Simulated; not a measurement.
## Puckered SnS bilayer (AA) in a perpendicular field

Aim: how the puckered SnS bilayer (AA) screens a field along its normal, and what the field does to its bands. A positive field points along +c.

Calculated with an electronic-structure code; plane-wave DFT, PBE-D3(BJ), built-in PAW.

### Step 1. The structure

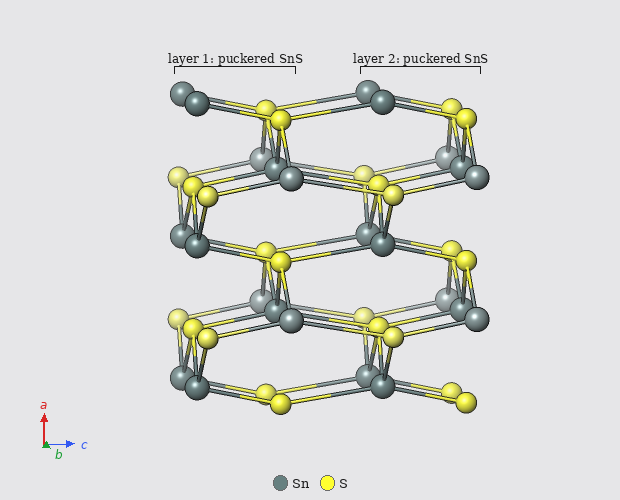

Start, viewed from the side, with the c axis across the page; tin teal, sulfur yellow. 2×1×1 cells are drawn. Some periodic images of atoms are drawn too.

The cell holds 8 atoms: 4 Sn and 4 S. Cell: a = 4.300 Å, b = 4.080 Å, c = 47.575 Å, α = 90.0°, β = 90.0°, γ = 90.0°. Regions: layer 1: puckered SnS, 4 atoms (2 Sn and 2 S); layer 2: puckered SnS, 4 atoms (2 Sn and 2 S). Vacuum lies along c.

### Step 2. Relaxing the slab

The starting cell is a guess, so the in-plane lattice and the atoms are relaxed first, with the slab cut off from its images along the normal.

Input file input.yaml:

```yaml
crystal:
  lattice:
    - [4.3, 0.0, 0.0]
    - [0.0, 4.08, 0.0]
    - [0.0, 0.0, 47.5751999986]
  atoms:
    - { symbol: Sn, position: [0.06, 0.0, 0.4130303183] }
    - { symbol: S, position: [0.44, 0.5, 0.4151322538] }
    - { symbol: S, position: [0.94, 0.0, 0.4663690326] }
    - { symbol: Sn, position: [0.56, 0.5, 0.4684709681] }
    - { symbol: Sn, position: [0.06, 0.0, 0.5315290319] }
    - { symbol: S, position: [0.44, 0.5, 0.5336309674] }
    - { symbol: S, position: [0.94, 0.0, 0.5848677462] }
    - { symbol: Sn, position: [0.56, 0.5, 0.5869696817] }
  periodic: [true, true, false]
kpoints:
  mp_grid: { grid: [8, 8, 1] }
hamiltonian:
  xc: pbe
  dispersion: d3bj
scf:
  occupations: { method: fermi_dirac, width: 0.05 }
  convergence: { dr2_threshold: 1.0e-09 }
relax:
  f_tol: 0.004
  max_steps: 90
  cell: {}
output:
  write_potential: true
  write_density: true
  volumetric_format: npy
```

Started as:

```console
$ dft run input.yaml --threads 4 --pin off --max-ram 8192MiB --backend cpu --events-out ev --progress --plain --runs-dir out
```

Numbers of over 12 decimals in the logs are rounded to 6 here.

Output:

```text
Warning: relax.cell: scf.convergence.dr2_threshold = 1e-9 eV is looser than the 2.39533196444e-10 eV advised for a relaxation that steers and ends on the stress (1e-10 eV for each atom of the cell: 8, times the square of relax.cell.stress_2d_tol = 0.05 N/m over 18.3 Å (the atoms' height at the walk's start and 5 Å past either face), 2.736e-2 GPa, over a crystal's default 0.05). What an SCF threshold leaves in a stress goes as its square root, and in the free energy as the threshold itself, and one threshold admits the most on a small cell: [figures from the program's tests cut] Set scf.convergence.dr2_threshold to 2.39533196444e-10 eV or tighter. [rest of the remark cut]
Engine: dft, aarch64-unknown-linux-gnu
Pseudopotentials: kind: paw
Pseudopotential: Sn, paw, valence charge 14, recommended cutoff 420 eV (normal), Sn.paw
Pseudopotential: S, paw, valence charge 6, recommended cutoff 420 eV (normal), S.paw
Functional definition: PBE
  parameter kappa = 0.804
  parameter beta = 0.066725
  exchange = pbe_x(kappa = kappa, mu = beta*pi^2/3)
  correlation = pbe_c(beta = beta)
Crystal: 8 atoms, lattice volume = 834.659 Å³
Basis set: ecut = 420 eV, 16289 PW (Γ), exchange–correlation on 60×60×640 points (8 copies of the dense FFT grid, shifted against one another)
Bands: 48, of which v1, the nominal top of the filled ones, is band 40 counted from 1 (39 counted from 0)
Symmetry: 4 space group operations
Space group: Pmn21 (ITA 31), of the structure as read, at distance tolerance 9.4e-5 Å
k-points: 25 of 64 (time reversal used)
Non-local potential: Sn, projectors of the file, l = 0: 2, l = 1: 2, l = 2: 2, l = 3: 2
Non-local potential: S, projectors of the file, l = 0: 2, l = 1: 2, l = 2: 2
PAW form: soft (Blöchl's): semilocal exchange-correlation on the pseudo side does not see the compensation charge
PAW one-centre angular grid: Sn, 590 points (default); XC on 64 Gauss nodes
PAW one-centre angular grid: S, 110 points (default); XC on 64 Gauss nodes
Initial density: superposition of atomic densities (neutral atoms: chi_scale 0, normalization atom), corrected by the library's trained network
Initial wavefunctions: pseudopotential atomic-orbital guess
Functional: x = pbe(κ = 0.804, μ = 0.219515), c = pbe(β = 0.066725)
SCF iter   1: F=—  HF=-27710.123106 eV  |F-HF|=—  |Δ(HF+E_count)|=         —  Δρ=9.71e-4  dr2=2.12e-2  ethr=1.77e-3  ⟨swp⟩=12.0  Hψ=7103  notcnv=0
preconditioner: auto → Resta (q_TF=auto, 1.846 Å⁻¹)  ε∞=1.5  [insulator: Δε(μ)=1.204 eV  Ē_g=16.243 eV  σ=0.050 eV  W_gap=1.00  n_scr=90 (ndim 8)  ℏωp=11.5 eV  f_vac=0.736  D(μ)=0.00/eV (n_scr^D=0)  ε∞_Penn≈1.5  vacuum switching on, ρ_ref=1.9e-2 e/Å³]
SCF iter   2: F=—  HF=-27710.123285 eV  |F-HF|=—  |Δ(HF+E_count)|=   1.79e-4  Δρ=7.25e-4  dr2=3.35e-2  ethr=2.65e-5  ⟨swp⟩=3.8  Hψ=3100  notcnv=0  defer=46
SCF iter   3: F=—  HF=-27710.119912 eV  |F-HF|=—  |Δ(HF+E_count)|=   3.37e-3  Δρ=3.92e-4  dr2=5.39e-3  ethr=2.65e-5  ⟨swp⟩=2.6  Hψ=1764  notcnv=0  defer=46
SCF iter   4: F=—  HF=-27710.119700 eV  |F-HF|=—  |Δ(HF+E_count)|=   2.12e-4  Δρ=1.63e-4  dr2=2.86e-4  ethr=6.73e-6  ⟨swp⟩=2.8  Hψ=1548  notcnv=0  defer=46
SCF iter   5: F=—  HF=-27710.119885 eV  |F-HF|=—  |Δ(HF+E_count)|=   1.85e-4  Δρ=5.31e-5  dr2=3.20e-5  ethr=3.57e-7  ⟨swp⟩=3.6  Hψ=2719  notcnv=0  defer=46
SCF iter   6: F=—  HF=-27710.120114 eV  |F-HF|=—  |Δ(HF+E_count)|=   2.29e-4  Δρ=1.90e-5  dr2=3.21e-6  ethr=4.00e-8  ⟨swp⟩=2.9  Hψ=2436  notcnv=0  defer=46
SCF iter   7: F=—  HF=-27710.120193 eV  |F-HF|=—  |Δ(HF+E_count)|=   7.85e-5  Δρ=5.99e-6  dr2=4.60e-7  ethr=4.01e-9  ⟨swp⟩=2.8  Hψ=2519  notcnv=0  defer=46
SCF iter   8: F=—  HF=-27710.120193 eV  |F-HF|=—  |Δ(HF+E_count)|=   2.68e-8  Δρ=1.83e-6  dr2=3.47e-8  ethr=5.75e-10  ⟨swp⟩=3.6  Hψ=2651  notcnv=0  defer=46
SCF iter   9: F=—  HF=-27710.120193 eV  |F-HF|=—  |Δ(HF+E_count)|=   4.35e-8  Δρ=5.36e-7  dr2=2.59e-9  ethr=4.34e-11  ⟨swp⟩=3.0  Hψ=2494  notcnv=0  defer=46
SCF iter  10: F=-27710.120193 eV  HF=-27710.120193 eV  |F-HF|=2.69e-10  |Δ(HF+E_count)|=   6.58e-9  Δρ=1.43e-7  dr2=2.42e-10  ethr=1.25e-12  ⟨swp⟩=12.0  Hψ=9736  notcnv=0
SCF 1 converged in 10 iterations: F = -27710.120193 eV  dr2 = 2.42e-10
  greatest PAW one-centre occupation: 0.992 electrons in one spin orbital (limit 2), on the Sn atom at site 3 (counted from 0), in its partial waves of l = 2
relax step   1: F+E_penalty+E_count = -27710.12019284 eV  Δ(F+E_penalty+E_count) = +0.000e0 eV  max|allowed force component| = 7.559e-1 eV/Å  Δτ_max = 0.0000 Å  P = +3.313 N/m  Ω = 834.659 Å³  fix = [c, alpha, beta]  reactions: c +0.000 N/m  (10 SCF iters, accepted)
Crystal: 8 atoms, lattice volume = 835.830 Å³
Basis set: ecut = 420 eV, 16305 PW (Γ), exchange–correlation on 60×60×640 points (8 copies of the dense FFT grid, shifted against one another)
Initial density: handed on by an earlier stage of this run
Initial wavefunctions: those handed on with the density
iter 1 solved again at ethr=2.02e-4 eV; its pass at ethr=3.10e-3 eV (dr2=1.62e-1 eV) is discarded
SCF iter   1: F=—  HF=-27710.512845 eV  |F-HF|=—  |Δ(HF+E_count)|=         —  Δρ=3.62e-3  dr2=1.62e-1  ethr=2.02e-4  ⟨swp⟩=2.7  Hψ=8548  notcnv=0
preconditioner: auto → Resta (q_TF=auto, 1.845 Å⁻¹)  ε∞=1.5  [insulator: Δε(μ)=1.189 eV  Ē_g=16.001 eV  σ=0.050 eV  W_gap=1.00  n_scr=90 (ndim 8)  ℏωp=11.5 eV  f_vac=0.729  D(μ)=0.00/eV (n_scr^D=0)  ε∞_Penn≈1.5  vacuum switching on, ρ_ref=1.9e-2 e/Å³]
SCF iter   2: F=—  HF=-27710.479388 eV  |F-HF|=—  |Δ(HF+E_count)|=   3.35e-2  Δρ=2.03e-3  dr2=2.96e-2  ethr=2.02e-4  ⟨swp⟩=4.4  Hψ=2693  notcnv=0
SCF iter   3: F=—  HF=-27710.478078 eV  |F-HF|=—  |Δ(HF+E_count)|=   1.31e-3  Δρ=8.54e-4  dr2=1.31e-2  ethr=3.70e-5  ⟨swp⟩=3.4  Hψ=2235  notcnv=0
SCF iter   4: F=—  HF=-27710.480209 eV  |F-HF|=—  |Δ(HF+E_count)|=   2.13e-3  Δρ=5.84e-4  dr2=2.56e-2  ethr=1.64e-5  ⟨swp⟩=4.0  Hψ=2400  notcnv=0
SCF iter   5: F=—  HF=-27710.477199 eV  |F-HF|=—  |Δ(HF+E_count)|=   3.01e-3  Δρ=1.45e-4  dr2=1.52e-4  ethr=1.64e-5  ⟨swp⟩=2.9  Hψ=1625  notcnv=0
SCF iter   6: F=—  HF=-27710.477251 eV  |F-HF|=—  |Δ(HF+E_count)|=   5.22e-5  Δρ=4.58e-5  dr2=1.53e-5  ethr=1.90e-7  ⟨swp⟩=3.2  Hψ=2656  notcnv=0
SCF iter   7: F=—  HF=-27710.477297 eV  |F-HF|=—  |Δ(HF+E_count)|=   4.59e-5  Δρ=1.43e-5  dr2=1.32e-6  ethr=1.92e-8  ⟨swp⟩=3.3  Hψ=2484  notcnv=0
SCF iter   8: F=—  HF=-27710.477371 eV  |F-HF|=—  |Δ(HF+E_count)|=   7.39e-5  Δρ=3.84e-6  dr2=1.32e-7  ethr=1.65e-9  ⟨swp⟩=3.5  Hψ=2545  notcnv=0
SCF iter   9: F=—  HF=-27710.477371 eV  |F-HF|=—  |Δ(HF+E_count)|=   4.92e-8  Δρ=1.37e-6  dr2=1.51e-8  ethr=1.65e-10  ⟨swp⟩=3.2  Hψ=2564  notcnv=0
[...]
relax step   4: F+E_penalty+E_count = -27710.52914475 eV  Δ(F+E_penalty+E_count) = -1.383e-2 eV  max|allowed force component| = 9.549e-2 eV/Å  Δτ_max = 0.0380 Å  P = -0.180 N/m  Ω = 822.233 Å³  energy of the carried Pulay correction = +5.913e-4 eV  fix = [c, alpha, beta]  reactions: c -0.000 N/m  (10 SCF iters, accepted)
relax step   5: F+E_penalty+E_count = -27710.53858171 eV  Δ(F+E_penalty+E_count) = -9.437e-3 eV  max|allowed force component| = 1.774e-2 eV/Å  Δτ_max = 0.0456 Å  P = -0.095 N/m  Ω = 813.860 Å³  energy of the carried Pulay correction = +9.947e-4 eV  fix = [c, alpha, beta]  reactions: c -0.000 N/m  (9 SCF iters, accepted)
relax step   6: F+E_penalty+E_count = -27710.54052200 eV  Δ(F+E_penalty+E_count) = -1.940e-3 eV  max|allowed force component| = 1.392e-2 eV/Å  Δτ_max = 0.0173 Å  P = +0.002 N/m  Ω = 810.038 Å³  energy of the carried Pulay correction = +1.180e-3 eV  fix = [c, alpha, beta]  reactions: c -0.000 N/m  (9 SCF iters, accepted)
relax step   7: F+E_penalty+E_count = -27710.54230990 eV  Δ(F+E_penalty+E_count) = -1.788e-3 eV  max|allowed force component| = 1.902e-2 eV/Å  Δτ_max = 0.0186 Å  P = +0.086 N/m  Ω = 806.021 Å³  energy of the carried Pulay correction = +1.376e-3 eV  fix = [c, alpha, beta]  reactions: c -0.000 N/m  (9 SCF iters, accepted)
relax step   8: F+E_penalty+E_count = -27710.54462591 eV  Δ(F+E_penalty+E_count) = -2.316e-3 eV  max|allowed force component| = 1.772e-2 eV/Å  Δτ_max = 0.0389 Å  P = -0.051 N/m  Ω = 804.094 Å³  energy of the carried Pulay correction = +1.470e-3 eV  fix = [c, alpha, beta]  reactions: c -0.000 N/m  (9 SCF iters, accepted)
relax step   9: F+E_penalty+E_count = -27710.54478576 eV  Δ(F+E_penalty+E_count) = -1.599e-4 eV  max|allowed force component| = 1.368e-2 eV/Å  Δτ_max = 0.0132 Å  P = +0.054 N/m  Ω = 801.722 Å³  energy of the carried Pulay correction = +1.587e-3 eV  fix = [c, alpha, beta]  reactions: c +0.000 N/m  (9 SCF iters, accepted)
relax step  10: F+E_penalty+E_count = -27710.54495469 eV  Δ(F+E_penalty+E_count) = -1.689e-4 eV  max|allowed force component| = 8.121e-4 eV/Å  Δτ_max = 0.0070 Å  P = +0.002 N/m  Ω = 802.953 Å³  energy of the carried Pulay correction = +1.526e-3 eV  fix = [c, alpha, beta]  reactions: c +0.000 N/m  (8 SCF iters, accepted)
Initial wavefunctions: pseudopotential atomic-orbital guess (no wavefunctions were taken with the density)
iter 1 solved again at ethr=7.62e-7 eV; its pass at ethr=3.10e-3 eV (dr2=6.10e-4 eV) is discarded
SCF iter   1: F=—  HF=-27710.543452 eV  |F-HF|=—  |Δ(HF+E_count)|=         —  Δρ=1.75e-5  dr2=3.47e-7  ethr=7.62e-7  ⟨swp⟩=5.5  Hψ=11596  notcnv=0
eigensolver tolerance schedule: the retry pair's looser diagonalisation over-reported the residual by 1757.20 of it (diagonalisation noise at 0.76 of the residual, at the tolerance the schedule requests for it); recorded, not acted on — ethr = c·dr2/N_el stays at c = 1.0e-1
preconditioner: auto → Resta (q_TF=auto, 1.858 Å⁻¹)  ε∞=1.5  [insulator: Δε(μ)=1.070 eV  Ē_g=16.101 eV  σ=0.050 eV  W_gap=1.00  n_scr=92 (ndim 8)  ℏωp=11.7 eV  f_vac=0.726  D(μ)=0.00/eV (n_scr^D=0)  ε∞_Penn≈1.5  vacuum switching on, ρ_ref=1.9e-2 e/Å³]
SCF iter   2: F=—  HF=-27710.543778 eV  |F-HF|=—  |Δ(HF+E_count)|=   3.26e-4  Δρ=8.81e-6  dr2=8.77e-8  ethr=4.33e-10  ⟨swp⟩=4.5  Hψ=3788  notcnv=0
SCF iter   3: F=—  HF=-27710.543778 eV  |F-HF|=—  |Δ(HF+E_count)|=   3.18e-7  Δρ=1.57e-6  dr2=5.54e-8  ethr=1.10e-10  ⟨swp⟩=2.6  Hψ=2345  notcnv=0
SCF iter   4: F=—  HF=-27710.543778 eV  |F-HF|=—  |Δ(HF+E_count)|=  6.26e-10  Δρ=8.78e-7  dr2=4.30e-8  ethr=6.93e-11  ⟨swp⟩=3.4  Hψ=2318  notcnv=0
SCF iter   5: F=—  HF=-27710.543778 eV  |F-HF|=—  |Δ(HF+E_count)|=   3.41e-9  Δρ=3.64e-7  dr2=1.24e-9  ethr=5.37e-11  ⟨swp⟩=2.2  Hψ=1499  notcnv=0
SCF iter   6: F=-27710.543778 eV  HF=-27710.543778 eV  |F-HF|=1.02e-10  |Δ(HF+E_count)|=  1.06e-10  Δρ=1.46e-7  dr2=1.75e-10  ethr=1.25e-12  ⟨swp⟩=16.5  Hψ=10285  notcnv=0
SCF 11 converged in 6 iterations: F = -27710.543778 eV  dr2 = 1.75e-10
relax step  11: F+E_penalty+E_count = -27710.54377783 eV  Δ(F+E_penalty+E_count) = +1.177e-3 eV  max|allowed force component| = 9.743e-4 eV/Å  Δτ_max = 0.0000 Å  P = -0.007 N/m  Ω = 802.953 Å³  fix = [c, alpha, beta]  reactions: c -0.000 N/m  stress off target by 1.11e-2 N/m on what of the cell is left free  SCF on the basis re-selected at this cell (its energy is not comparable with the rows above)  (6 SCF iters)
basis re-selected at this cell: Δ(F+E_penalty+E_count) = +1.177e-3 eV, ΔP = -0.008 N/m vs the last step (what re-selecting the basis moved, of the pressure what is left beyond the Pulay correction that the steps carried, after the strain that the cell walked since its last selection, with what the two solves' SCF thresholds leave and, on support functions, any second-order correction that the steps lacked; it is no m [...]
SCF converged after 6 iterations
Free energy (F): -27710.543778 eV
Harris-Foulkes:  -27710.543778 eV  (|F-HF|=1.02e-10)
Internal energy: -27710.543775 eV  (E = F + TS)
E sigma→0 (E₀):  -27710.543777 eV
Entropy (-TS):   -0.000003 eV (-0.000 meV/atom)
Fermi energy:    -3.884488 eV
--- Per-component energies (eV) ---
  E_band       = -1407.248079
  E_kinetic    = 1166.739474
  E_local      = -280078.274469  (includes V_loc(G=0)·N_el)
  E_nonlocal   = -16.875151
  E_hartree    = 139837.860669
  E_xc         = -1920.961232
  E_vxc        = -735.031075  (∫ρ·V_xc dr)
  E_paw        = -18933.428487  (= ΣΔE_a)
  E_vpaw       = -1419.529172  (= ΣTr[D̂ρ^β])
  E_aug_tail   = 0.000005  (compensation charges beyond the density's cutoff)
  E_ewald      = 132236.560843
  E_disp       = -2.165427  (pairwise vdW)
  E_smearing   = -0.000003  (= −TS)
  E_closure    = 0.000000  (closes the sum)
  Σ components = -27710.543778   (vs F -27710.543778, Δ=0.00e0)
--- Forces (eV/Å), atoms counted from 1 ---
  atom   1  Sn     0.00041864     0.00000000    -0.00056972
  atom   2  S     -0.00042285    -0.00000000    -0.00097429
  atom   3  S      0.00019205    -0.00000000     0.00003735
  atom   4  Sn    -0.00018836     0.00000000    -0.00016399
  atom   5  Sn    -0.00018836     0.00000000     0.00016399
  atom   6  S      0.00019205    -0.00000000    -0.00003735
  atom   7  S     -0.00042285    -0.00000000     0.00097429
  atom   8  Sn     0.00041864     0.00000000     0.00056972
  max |Σ_I F_I| component: 1.03e-6 eV/Å
--- 2D stress c σ (N/m, compression-positive) ---
       -0.002024       0.000000       0.000000
        0.000000      -0.011131      -0.000000
        0.000000      -0.000000      -0.000000
  P = ½ c Tr σ = -0.0066 N/m
--- Band table (eV; the first three rows and the last of 25) ---
  k-point 0: bands = [... 36 lower, -6.4126, -6.3914, -5.1424, -4.4478, -3.3777, -2.0068, -1.0309, -0.8292, ... 4 higher]
  k-point 1: bands = [... 36 lower, -6.0449, -5.9754, -5.2262, -4.5129, -3.2651, -1.9108, -1.0767, -0.7175, ... 4 higher]
  k-point 2: bands = [... 36 lower, -5.4861, -5.2497, -5.2345, -4.7521, -2.8841, -2.3421, -1.9303, -1.6155, ... 4 higher]
  k-point 24: bands = [... 36 lower, -6.7137, -6.7137, -5.8079, -5.8079, -1.2236, -1.2236, -0.9841, -0.9841, ... 4 higher]
  the weakly bound empty levels are not read free of the cell's end (no_gap_told)
--- Relaxed structure (10 steps of the walk, 10 accepted, 1 SCFs on fresh bases) ---
  F+E_penalty+E_count = -27710.54377783 eV   max|allowed force component| = 9.743e-4 eV/Å   (the final SCF, on the basis selected at the relaxed cell)
  cell:  # Å, volume = 802.9525 Å³
    - [4.155937, 0, 0]
    - [0, 4.061068, 0]
    - [0, 0, 47.5751999986]
  atoms:
    - { symbol: Sn, position: [0.029909, 0, 0.406194] }
    - { symbol: S, position: [0.473762, 0.5, 0.412074] }
    - { symbol: S, position: [0.973899, 0, 0.460649] }
    - { symbol: Sn, position: [0.522430, 0.5, 0.466554] }
    - { symbol: Sn, position: [0.022430, 0, 0.533446] }
    - { symbol: S, position: [0.473899, 0.5, 0.539351] }
    - { symbol: S, position: [0.973762, 0, 0.587926] }
    - { symbol: Sn, position: [0.529909, 0.5, 0.593806] }
```

Elapsed: 5.4 min, on 4 threads of Arm Neoverse V1, shared host; peak memory 1.6 GiB.

Step by step:

| step | energy less that of the first step (eV) | largest force component (eV/Å) | volume (Å³) |
| --- | --- | --- | --- |
| 1 | 0.0000 | 0.7559 | 834.66 |
| 2 | -0.3572 | 0.1740 | 835.83 |
| 3 | -0.3951 | 0.1306 | 827.23 |
| 4 | -0.4090 | 0.0955 | 822.23 |
| 5 | -0.4184 | 0.0177 | 813.86 |
| 6 | -0.4203 | 0.0139 | 810.04 |
| 7 | -0.4221 | 0.0190 | 806.02 |
| 8 | -0.4244 | 0.0177 | 804.09 |
| 9 | -0.4246 | 0.0137 | 801.72 |
| 10 | -0.4248 | 0.0008 | 802.95 |
| 11* | -0.4236 | 0.0010 | 802.95 |

Relaxation steps marked * repeat the geometry before them on a plane-wave basis chosen anew for their cell, so energy and pressure can jump there.

Forces are held to the 4 operations that the run works with; a distortion that breaks them can't arise in this run.

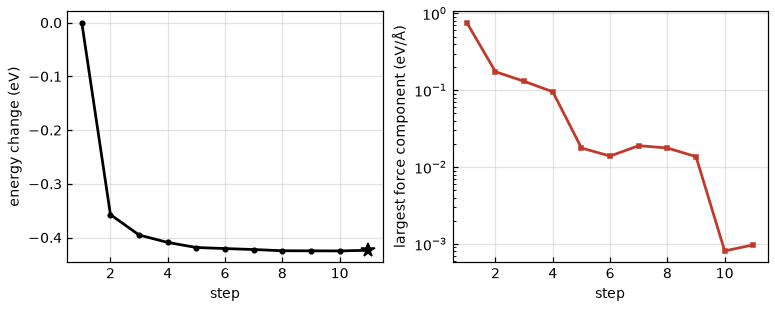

Energy and largest force along the relaxation. Stars mark steps on a basis chosen anew.

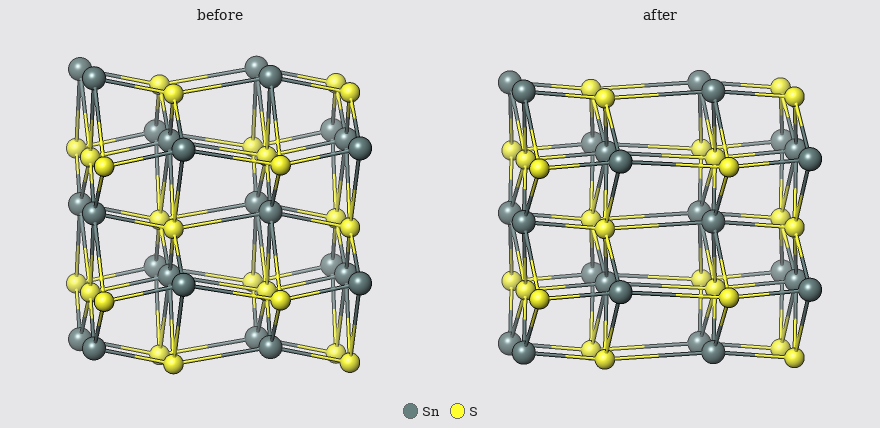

The structure before and after the relaxation, drawn at the same scale.

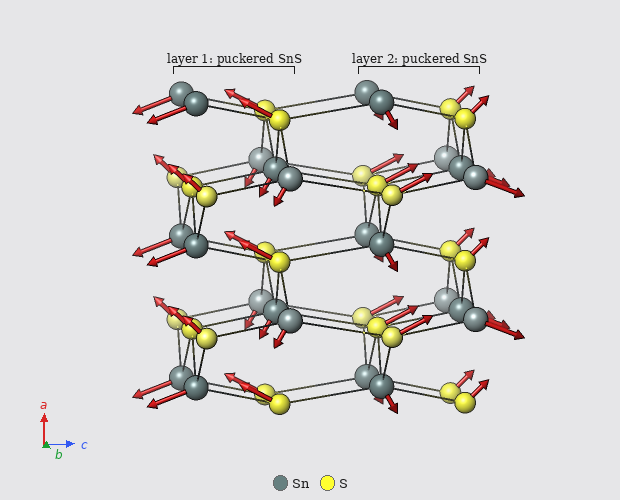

Displacements in the relaxation, exaggerated, measured against the changing cell; the longest in the cell stands for 0.35 Å. 2×1×1 cells are drawn. Some periodic images of atoms are drawn too.

| cell as run | before | after | change |
| --- | --- | --- | --- |
| a (Å) | 4.300 | 4.156 | -3.4 % |
| b (Å) | 4.080 | 4.061 | -0.5 % |

The atoms that moved most (Å, along periodic axes as changes of fractional coordinates times the final cell, across vacuum about the mean position):

| atom | dx | dy | dz | length |
| --- | --- | --- | --- | --- |
| Sn1 | -0.125 | 0.000 | -0.325 | 0.348 |
| Sn8 | -0.125 | 0.000 | 0.325 | 0.348 |
| S6 | 0.141 | 0.000 | 0.272 | 0.306 |
| S3 | 0.141 | 0.000 | -0.272 | 0.306 |
| S2 | 0.140 | 0.000 | -0.145 | 0.202 |
| S7 | 0.140 | 0.000 | 0.145 | 0.202 |
| Sn5 | -0.156 | 0.000 | 0.091 | 0.181 |
| Sn4 | -0.156 | 0.000 | -0.091 | 0.181 |

Final coordinates:

```cif
data_structure
_symmetry_space_group_name_H-M 'P 1'
_symmetry_Int_Tables_number 1
_cell_length_a 4.1559
_cell_length_b 4.0611
_cell_length_c 47.5752
_cell_angle_alpha 90.000
_cell_angle_beta 90.000
_cell_angle_gamma 90.000
_cell_volume 802.95
loop_
_atom_site_label
_atom_site_type_symbol
_atom_site_fract_x
_atom_site_fract_y
_atom_site_fract_z
_atom_site_occupancy
Sn1 Sn 0.02991 0.00000 0.40619 1
S2 S 0.47376 0.50000 0.41207 1
S3 S 0.97390 0.00000 0.46065 1
Sn4 Sn 0.52243 0.50000 0.46655 1
Sn5 Sn 0.02243 0.00000 0.53345 1
S6 S 0.47390 0.50000 0.53935 1
S7 S 0.97376 0.00000 0.58793 1
Sn8 Sn 0.52991 0.50000 0.59381 1
```

The lattice constant a goes from 4.300 to 4.156 Å.

[end of part 1 of 3]

[Logs are printed without paths, hosts, clocks, repeated set-up lines and the standing remarks that a program may print on its own settings, such as how far it seeks lower states.]

[Hosts, paths, dates, database ids (printed as entryN), source tags and the programs' standing remarks are cut or masked in the printed files.]

[Maps of the electrostatic potential energy from the program leave out the sawtooth potential of an applied field or a dipole correction, so their vacuum need not be flat; planar profiles and work functions include it.]
